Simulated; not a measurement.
**Nudged elastic band, with input and output: C₁₆H (part 1 of 3)**

The run: nudged elastic band of C₁₆H (slab, 34 atoms in the cell). Method and program: DFT LDA, scalar-relativistic, plane waves, PAW, no spin polarisation.

It belongs to a series of runs on one base structure; here: band between the two ends.

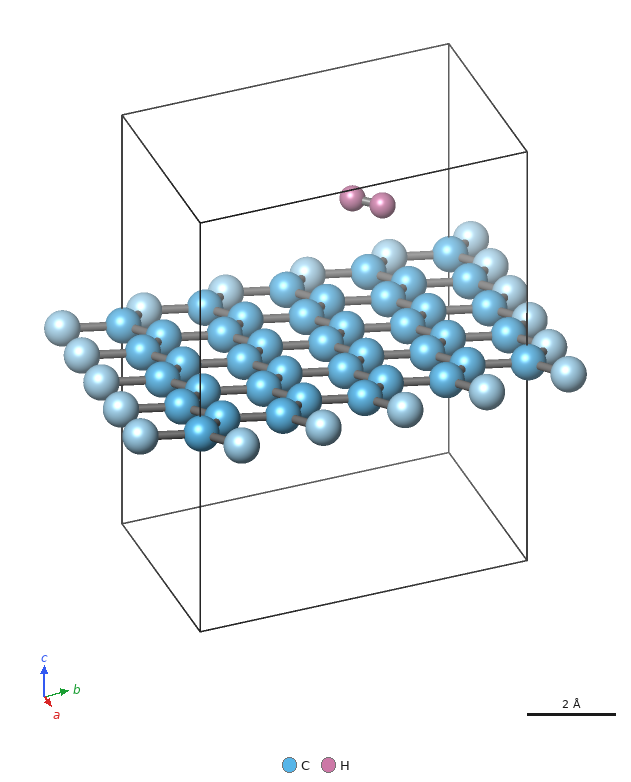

Figure 1. The starting structure (ball-and-stick view of the cell of the calculation, with the vacuum cut short, seen slightly off an axis; neighbours outside the cell are drawn fainter). An atom can appear more than once, as a periodic image. Near neighbours in the periodic cell (some may lie outside the picture): C has 3 C at 1.42 Å; H has 1 H at 0.77 Å.

### The input
```yaml
crystal:
  lattice:
    - [9.864, 0.0, 0.0]
    - [-4.932, 8.542475, 0.0]
    - [0.0, 0.0, 12.0]
  atoms:
    - { symbol: C, position: [-0.00163218, 0.00444568, 0.07734145] }
    - { symbol: C, position: [0.16503726, 0.08777977, 0.07732752] }
    - { symbol: C, position: [-0.0016258, 0.25445236, 0.07733815] }
    - { symbol: C, position: [0.16504593, 0.3377917, 0.07728537] }
    - { symbol: C, position: [-0.00162679, 0.50445791, 0.07730409] }
    - { symbol: C, position: [0.16506274, 0.58780727, 0.07717596] }
    - { symbol: C, position: [-0.00162396, 0.7544507, 0.07730257] }
    - { symbol: C, position: [0.16504172, 0.83777204, 0.07723769] }
    - { symbol: C, position: [0.24836155, 0.00443781, 0.07729826] }
    - { symbol: C, position: [0.41502911, 0.0877823, 0.07731742] }
    - { symbol: C, position: [0.24836902, 0.25444799, 0.07730802] }
    - { symbol: C, position: [0.41503408, 0.33778665, 0.07729083] }
    - { symbol: C, position: [0.24839581, 0.50447326, 0.07715592] }
    - { symbol: C, position: [0.41501824, 0.58777323, 0.07709917] }
    - { symbol: C, position: [0.24836947, 0.75443949, 0.07710404] }
    - { symbol: C, position: [0.41499763, 0.83775621, 0.0771745] }
    - { symbol: C, position: [0.49835514, 0.00444521, 0.07730103] }
    - { symbol: C, position: [0.66502451, 0.08777598, 0.07734896] }
    - { symbol: C, position: [0.49836301, 0.25445038, 0.07732729] }
    - { symbol: C, position: [0.66503059, 0.33777954, 0.07734012] }
    - { symbol: C, position: [0.49835493, 0.50445105, 0.07723375] }
    - { symbol: C, position: [0.66502276, 0.58777665, 0.07730102] }
    - { symbol: C, position: [0.49833316, 0.75441204, 0.07719282] }
    - { symbol: C, position: [0.66502953, 0.83777218, 0.07731889] }
    - { symbol: C, position: [0.74836436, 0.00444254, 0.07735432] }
    - { symbol: C, position: [0.9150364, 0.08778092, 0.07735832] }
    - { symbol: C, position: [0.7483649, 0.25444774, 0.07735971] }
    - { symbol: C, position: [0.91503782, 0.33778726, 0.07734481] }
    - { symbol: C, position: [0.74836102, 0.50444813, 0.07733295] }
    - { symbol: C, position: [0.91503087, 0.58778326, 0.07732358] }
    - { symbol: C, position: [0.74836685, 0.75444428, 0.07732836] }
    - { symbol: C, position: [0.91503672, 0.83777752, 0.07733696] }
    - { symbol: H, position: [0.3733895, 0.70778795, 0.29591633] }
    - { symbol: H, position: [0.29171072, 0.63550929, 0.30258542] }
basis:
  ecutwfc: 420.0
kpoints:
  mp_grid: { grid: [2, 2, 1] }
hamiltonian:
  xc: lda
scf:
  occupations: { method: gaussian, width: 0.05 }
  lower_state_search: "off"
neb:
  images: 3
  f_tol: 0.03
  initial_path: linear
  max_iterations: 80
  spring: 2.0
  final_atoms:
    - { symbol: C, position: [-0.00163564, 0.00444254, 0.07735432] }
    - { symbol: C, position: [0.1650364, 0.08778092, 0.07735832] }
    - { symbol: C, position: [-0.0016351, 0.25444774, 0.07735971] }
    - { symbol: C, position: [0.16503782, 0.33778726, 0.07734481] }
    - { symbol: C, position: [-0.00163898, 0.50444813, 0.07733295] }
    - { symbol: C, position: [0.16503087, 0.58778326, 0.07732358] }
    - { symbol: C, position: [-0.00163315, 0.75444428, 0.07732836] }
    - { symbol: C, position: [0.16503672, 0.83777752, 0.07733696] }
    - { symbol: C, position: [0.24836782, 0.00444568, 0.07734145] }
    - { symbol: C, position: [0.41503726, 0.08777977, 0.07732752] }
    - { symbol: C, position: [0.2483742, 0.25445236, 0.07733815] }
    - { symbol: C, position: [0.41504593, 0.3377917, 0.07728537] }
    - { symbol: C, position: [0.24837321, 0.50445791, 0.07730409] }
    - { symbol: C, position: [0.41506274, 0.58780727, 0.07717596] }
    - { symbol: C, position: [0.24837604, 0.7544507, 0.07730257] }
    - { symbol: C, position: [0.41504172, 0.83777204, 0.07723769] }
    - { symbol: C, position: [0.49836155, 0.00443781, 0.07729826] }
    - { symbol: C, position: [0.66502911, 0.0877823, 0.07731742] }
    - { symbol: C, position: [0.49836902, 0.25444799, 0.07730802] }
    - { symbol: C, position: [0.66503408, 0.33778665, 0.07729083] }
    - { symbol: C, position: [0.49839581, 0.50447326, 0.07715592] }
    - { symbol: C, position: [0.66501824, 0.58777323, 0.07709917] }
    - { symbol: C, position: [0.49836947, 0.75443949, 0.07710404] }
    - { symbol: C, position: [0.66499763, 0.83775621, 0.0771745] }
    - { symbol: C, position: [0.74835514, 0.00444521, 0.07730103] }
    - { symbol: C, position: [0.91502451, 0.08777598, 0.07734896] }
    - { symbol: C, position: [0.74836301, 0.25445038, 0.07732729] }
    - { symbol: C, position: [0.91503059, 0.33777954, 0.07734012] }
    - { symbol: C, position: [0.74835493, 0.50445105, 0.07723375] }
    - { symbol: C, position: [0.91502276, 0.58777665, 0.07730102] }
    - { symbol: C, position: [0.74833316, 0.75441204, 0.07719282] }
    - { symbol: C, position: [0.91502953, 0.83777218, 0.07731889] }
    - { symbol: H, position: [0.6233895, 0.70778795, 0.29591633] }
    - { symbol: H, position: [0.54171072, 0.63550929, 0.30258542] }
  order_check: true
```

Hardware: 2 threads of Intel Xeon (Sapphire Rapids), 16 GiB of memory available, shared host.

Command:
```bash
dft run input.yaml --threads 2 --pin off --max-ram 5120MiB --backend cpu --events-out ev --progress --plain --runs-dir out
```

### Log
```
Warning: neb: disabling space-group detection — the band's intermediate images generally break the endpoint symmetry, so no spatial operation reduces the k-mesh or symmetrises the density, except that a semilocal band can use its path's symmetry ahead of convergence; time reversal is kept, so that k and −k are solved as one point where they differ and the mesh holds both, and exact exchange and, on two spinor components, a DFT+U term hold to it where the run has them: on two components no moment then forms, and a state that bears one, which a typed moment (crystal.atoms[].spin; refused beside efield: under a hybrid functional) reaches, can lie lower, under hf by electronvolts; crystal.symmetry.detect: false (a key that needs symmetry detection or time reversal refuses this as the deck is read) with time_reversal: false beside it drops time reversal too
Engine: dft, x86_64-unknown-linux-gnu
Pseudopotentials: kind: paw
Pseudopotential: C, paw, valence charge 4, recommended cutoff 420 eV (normal), C.paw
Pseudopotential: H, paw, valence charge 1, recommended cutoff 420 eV (normal), H.paw
Functional definition: SPW92
  exchange = slater_x
  correlation = pw_c
parallel-image band execution: 2 concurrent image workers
NEB image 0
Crystal: 34 atoms, lattice volume = 1011.156 Å³
Basis set: ecut = 420 eV, 19781 PW (Γ)
Bands: 99, of which v1, the nominal top of the filled ones, is band 65 counted from 1 (64 counted from 0)
Symmetry: 1 space group operations
k-points: 4
Non-local potential: C, projectors of the file, l = 0: 2, l = 1: 2, l = 2: 1
Non-local potential: H, projectors of the file, l = 0: 2, l = 1: 1
PAW form: soft (Blöchl's): semilocal exchange-correlation on the pseudo side does not see the compensation charge
PAW frozen core: C, regenerated for the run's functional, and the local potential with it (the file was generated under x = pbe(κ = 0.804, μ = 0.2195149727645171), c = pbe(β = 0.06672455060314922))
PAW one-centre angular grid: C, 110 points (default); XC on 64 Gauss nodes
PAW one-centre angular grid: H, 110 points (default); XC on 64 Gauss nodes
Initial density: superposition of atomic densities (neutral atoms: chi_scale 0, normalization atom), corrected by the library's trained network
Initial wavefunctions: pseudopotential atomic-orbital guess
Functional: x = slater, c = lda
SCF iter   1: F=—  HF=-7805.560607 eV  |F-HF|=—  |Δ(HF+E_count)|=         —  Δρ=3.97e-3  dr2=7.35e-2  ethr=1.77e-3  ⟨swp⟩=14.0  Hψ=2916  notcnv=0  defer=70
preconditioner: auto → Resta (q_TF=auto, 1.938 Å⁻¹)  ε∞=1.9  [insulator: Δε(μ)=1.950 eV  Ē_g=14.249 eV  σ=0.050 eV  W_gap=1.00  n_scr=108 (ndim 8)  ℏωp=13.3 eV  f_vac=0.661  D(μ)=0.00/eV (n_scr^D=0)  ε∞_Penn≈1.9  vacuum switching on, ρ_ref=1.5e-2 e/Å³]
SCF iter   2: F=—  HF=-7805.555831 eV  |F-HF|=—  |Δ(HF+E_count)|=   4.78e-3  Δρ=1.91e-3  dr2=1.57e-2  ethr=5.65e-5  ⟨swp⟩=2.2  Hψ=589  notcnv=0  defer=103
SCF iter   3: F=—  HF=-7805.561718 eV  |F-HF|=—  |Δ(HF+E_count)|=   5.89e-3  Δρ=2.69e-4  dr2=1.85e-3  ethr=1.21e-5  ⟨swp⟩=2.2  Hψ=558  notcnv=0  defer=103
SCF iter   4: F=—  HF=-7805.561519 eV  |F-HF|=—  |Δ(HF+E_count)|=   1.99e-4  Δρ=1.08e-4  dr2=1.74e-4  ethr=1.42e-6  ⟨swp⟩=2.0  Hψ=461  notcnv=0  defer=103
SCF iter   5: F=—  HF=-7805.561626 eV  |F-HF|=—  |Δ(HF+E_count)|=   1.06e-4  Δρ=3.91e-5  dr2=1.88e-5  ethr=1.34e-7  ⟨swp⟩=2.0  Hψ=474  notcnv=0  defer=103
SCF iter   6: F=—  HF=-7805.561651 eV  |F-HF|=—  |Δ(HF+E_count)|=   2.56e-5  Δρ=1.15e-5  dr2=9.73e-7  ethr=1.45e-8  ⟨swp⟩=2.0  Hψ=524  notcnv=0  defer=103
SCF iter   7: F=—  HF=-7805.561651 eV  |F-HF|=—  |Δ(HF+E_count)|=   7.81e-8  Δρ=4.29e-6  dr2=1.08e-7  ethr=7.48e-10  ⟨swp⟩=2.5  Hψ=547  notcnv=0  defer=103
SCF iter   8: F=-7805.561651 eV  HF=-7805.561651 eV  |F-HF|=1.95e-8  |Δ(HF+E_count)|=   8.83e-8  Δρ=1.13e-6  dr2=2.40e-8  ethr=7.69e-11  ⟨swp⟩=4.0  Hψ=1187  notcnv=0
SCF 1 converged in 8 iterations: F = -7805.561651 eV  dr2 = 2.40e-8
  greatest PAW one-centre occupation: 0.665 electrons in one spin orbital (limit 2), on the C atom at site 13 (counted from 0), in its partial waves of l = 0
NSCF: frozen V_eff on 4 k-points
NEB image 4
SCF iter   1: F=—  HF=-7805.560799 eV  |F-HF|=—  |Δ(HF+E_count)|=         —  Δρ=3.97e-3  dr2=7.36e-2  ethr=1.77e-3  ⟨swp⟩=13.5  Hψ=2761  notcnv=0  defer=66
preconditioner: auto → Resta (q_TF=auto, 1.938 Å⁻¹)  ε∞=1.9  [insulator: Δε(μ)=1.950 eV  Ē_g=14.272 eV  σ=0.050 eV  W_gap=1.00  n_scr=108 (ndim 8)  ℏωp=13.3 eV  f_vac=0.661  D(μ)=0.00/eV (n_scr^D=0)  ε∞_Penn≈1.9  vacuum switching on, ρ_ref=1.5e-2 e/Å³]
SCF iter   2: F=—  HF=-7805.555828 eV  |F-HF|=—  |Δ(HF+E_count)|=   4.97e-3  Δρ=1.91e-3  dr2=1.57e-2  ethr=5.66e-5  ⟨swp⟩=2.2  Hψ=593  notcnv=0  defer=102
SCF iter   3: F=—  HF=-7805.561725 eV  |F-HF|=—  |Δ(HF+E_count)|=   5.90e-3  Δρ=2.69e-4  dr2=1.86e-3  ethr=1.21e-5  ⟨swp⟩=2.2  Hψ=558  notcnv=0  defer=102
SCF iter   4: F=—  HF=-7805.561545 eV  |F-HF|=—  |Δ(HF+E_count)|=   1.80e-4  Δρ=1.09e-4  dr2=1.76e-4  ethr=1.43e-6  ⟨swp⟩=2.0  Hψ=464  notcnv=0  defer=102
SCF iter   5: F=—  HF=-7805.561643 eV  |F-HF|=—  |Δ(HF+E_count)|=   9.78e-5  Δρ=3.87e-5  dr2=1.80e-5  ethr=1.35e-7  ⟨swp⟩=2.2  Hψ=522  notcnv=0  defer=102
SCF iter   6: F=—  HF=-7805.561651 eV  |F-HF|=—  |Δ(HF+E_count)|=   8.73e-6  Δρ=1.11e-5  dr2=8.99e-7  ethr=1.39e-8  ⟨swp⟩=2.0  Hψ=513  notcnv=0  defer=102
SCF iter   7: F=-7805.561651 eV  HF=-7805.561651 eV  |F-HF|=7.01e-8  |Δ(HF+E_count)|=   2.86e-8  Δρ=4.08e-6  dr2=9.85e-8  ethr=7.69e-11  ⟨swp⟩=5.0  Hψ=1342  notcnv=0
SCF 2 converged in 7 iterations: F = -7805.561651 eV  dr2 = 9.85e-8
  greatest PAW one-centre occupation: 0.665 electrons in one spin orbital (limit 2), on the C atom at site 21 (counted from 0), in its partial waves of l = 0
NSCF: frozen V_eff on 4 k-points
NEB end point (image 0): max|allowed force component| = 2.771e-3 eV/Å (the criterion of neb.relax_end_points is 1.000e-2)
NEB end point (image 4): max|allowed force component| = 2.834e-3 eV/Å (the criterion of neb.relax_end_points is 1.000e-2)
NEB image 1
SCF iter   1: F=—  HF=-7805.544677 eV  |F-HF|=—  |Δ(HF+E_count)|=         —  Δρ=3.98e-3  dr2=7.46e-2  ethr=1.77e-3  ⟨swp⟩=14.2  Hψ=2979  notcnv=0  defer=70
preconditioner: auto → Resta (q_TF=auto, 1.938 Å⁻¹)  ε∞=1.9  [insulator: Δε(μ)=1.948 eV  Ē_g=14.251 eV  σ=0.050 eV  W_gap=1.00  n_scr=108 (ndim 8)  ℏωp=13.3 eV  f_vac=0.661  D(μ)=0.00/eV (n_scr^D=0)  ε∞_Penn≈1.9  vacuum switching on, ρ_ref=1.5e-2 e/Å³]
SCF iter   2: F=—  HF=-7805.538461 eV  |F-HF|=—  |Δ(HF+E_count)|=   6.22e-3  Δρ=1.90e-3  dr2=1.56e-2  ethr=5.74e-5  ⟨swp⟩=2.2  Hψ=575  notcnv=0  defer=101
SCF iter   3: F=—  HF=-7805.544490 eV  |F-HF|=—  |Δ(HF+E_count)|=   6.03e-3  Δρ=3.43e-4  dr2=3.10e-3  ethr=1.20e-5  ⟨swp⟩=2.2  Hψ=561  notcnv=0  defer=101
SCF iter   4: F=—  HF=-7805.544099 eV  |F-HF|=—  |Δ(HF+E_count)|=   3.91e-4  Δρ=1.20e-4  dr2=1.52e-4  ethr=2.39e-6  ⟨swp⟩=2.0  Hψ=449  notcnv=0  defer=101
SCF iter   5: F=—  HF=-7805.544285 eV  |F-HF|=—  |Δ(HF+E_count)|=   1.85e-4  Δρ=4.48e-5  dr2=3.25e-5  ethr=1.17e-7  ⟨swp⟩=2.2  Hψ=516  notcnv=0  defer=101
SCF iter   6: F=—  HF=-7805.544286 eV  |F-HF|=—  |Δ(HF+E_count)|=   1.42e-6  Δρ=1.09e-5  dr2=8.97e-7  ethr=2.50e-8  ⟨swp⟩=2.0  Hψ=482  notcnv=0  defer=101
SCF iter   7: F=-7805.544286 eV  HF=-7805.544286 eV  |F-HF|=6.38e-8  |Δ(HF+E_count)|=   1.11e-7  Δρ=3.17e-6  dr2=6.37e-8  ethr=7.69e-11  ⟨swp⟩=5.0  Hψ=1414  notcnv=0
[...]
NEB image 2
preconditioner: auto → Resta (q_TF=auto, 1.938 Å⁻¹)  ε∞=1.9  [insulator: Δε(μ)=1.943 eV  Ē_g=14.259 eV  σ=0.050 eV  W_gap=1.00  n_scr=108 (ndim 8)  ℏωp=13.3 eV  f_vac=0.661  D(μ)=0.00/eV (n_scr^D=0)  ε∞_Penn≈1.9  vacuum switching on, ρ_ref=1.5e-2 e/Å³]
NEB image 3
preconditioner: auto → Resta (q_TF=auto, 1.938 Å⁻¹)  ε∞=1.9  [insulator: Δε(μ)=1.948 eV  Ē_g=14.261 eV  σ=0.050 eV  W_gap=1.00  n_scr=108 (ndim 8)  ℏωp=13.3 eV  f_vac=0.661  D(μ)=0.00/eV (n_scr^D=0)  ε∞_Penn≈1.9  vacuum switching on, ρ_ref=1.5e-2 e/Å³]
  greatest PAW one-centre occupation: 0.665 electrons in one spin orbital (limit 2), on the C atom at site 22 (counted from 0), in its partial waves of l = 0
NEB iter   1: max|band force component| = 1.036e-1 eV/Å  barrier→ = 0.0347 eV  barrier← = 0.0347 eV  CI = image 2  Δτ_max = 0.2000 Å  (36 SCF iters)
NEB image 1
Initial density: handed on by an earlier stage of this run
Initial wavefunctions: those handed on with the density
preconditioner: auto → Resta (q_TF=auto, 1.938 Å⁻¹)  ε∞=1.9  [insulator: Δε(μ)=1.954 eV  Ē_g=14.181 eV  σ=0.050 eV  W_gap=1.00  n_scr=108 (ndim 8)  ℏωp=13.3 eV  f_vac=0.659  D(μ)=0.00/eV (n_scr^D=0)  ε∞_Penn≈1.9  vacuum switching on, ρ_ref=1.5e-2 e/Å³]
NEB image 2
preconditioner: auto → Resta (q_TF=auto, 1.938 Å⁻¹)  ε∞=1.9  [insulator: Δε(μ)=1.950 eV  Ē_g=14.180 eV  σ=0.050 eV  W_gap=1.00  n_scr=108 (ndim 8)  ℏωp=13.3 eV  f_vac=0.659  D(μ)=0.00/eV (n_scr^D=0)  ε∞_Penn≈1.9  vacuum switching on, ρ_ref=1.5e-2 e/Å³]
NEB image 3
preconditioner: auto → Resta (q_TF=auto, 1.938 Å⁻¹)  ε∞=1.9  [insulator: Δε(μ)=1.953 eV  Ē_g=14.180 eV  σ=0.050 eV  W_gap=1.00  n_scr=108 (ndim 8)  ℏωp=13.3 eV  f_vac=0.659  D(μ)=0.00/eV (n_scr^D=0)  ε∞_Penn≈1.9  vacuum switching on, ρ_ref=1.5e-2 e/Å³]
NEB iter   2: max|band force component| = 5.917e-2 eV/Å  barrier→ = 0.0235 eV  barrier← = 0.0235 eV  CI = image 2  Δτ_max = 0.0652 Å  (24 SCF iters)
NEB image 1
preconditioner: auto → Resta (q_TF=auto, 1.938 Å⁻¹)  ε∞=1.9  [insulator: Δε(μ)=1.954 eV  Ē_g=14.199 eV  σ=0.050 eV  W_gap=1.00  n_scr=108 (ndim 8)  ℏωp=13.3 eV  f_vac=0.661  D(μ)=0.00/eV (n_scr^D=0)  ε∞_Penn≈1.9  vacuum switching on, ρ_ref=1.5e-2 e/Å³]
NEB image 2
preconditioner: auto → Resta (q_TF=auto, 1.938 Å⁻¹)  ε∞=1.9  [insulator: Δε(μ)=1.950 eV  Ē_g=14.192 eV  σ=0.050 eV  W_gap=1.00  n_scr=108 (ndim 8)  ℏωp=13.3 eV  f_vac=0.660  D(μ)=0.00/eV (n_scr^D=0)  ε∞_Penn≈1.9  vacuum switching on, ρ_ref=1.5e-2 e/Å³]
NEB image 3
preconditioner: auto → Resta (q_TF=auto, 1.938 Å⁻¹)  ε∞=1.9  [insulator: Δε(μ)=1.953 eV  Ē_g=14.199 eV  σ=0.050 eV  W_gap=1.00  n_scr=108 (ndim 8)  ℏωp=13.3 eV  f_vac=0.661  D(μ)=0.00/eV (n_scr^D=0)  ε∞_Penn≈1.9  vacuum switching on, ρ_ref=1.5e-2 e/Å³]
NEB image 1
NSCF: frozen V_eff on 4 k-points
NEB image 3
NSCF: frozen V_eff on 4 k-points
NEB image 2
NSCF: frozen V_eff on 4 k-points
the search or the solves at the SCF's close seem to have found levels that the self-consistency loop had missed (the run counts 2). By its estimate they hold under 1e-12 electrons; where the run keeps them, the occupations were computed again with them
```

Run time: the LDA path search behind this (34 atoms in its input) took 5.9 min (wall time) on 2 threads of Intel Xeon Platinum 8488C (Sapphire Rapids). The machine was shared, so the time is rough. The program was a development build.
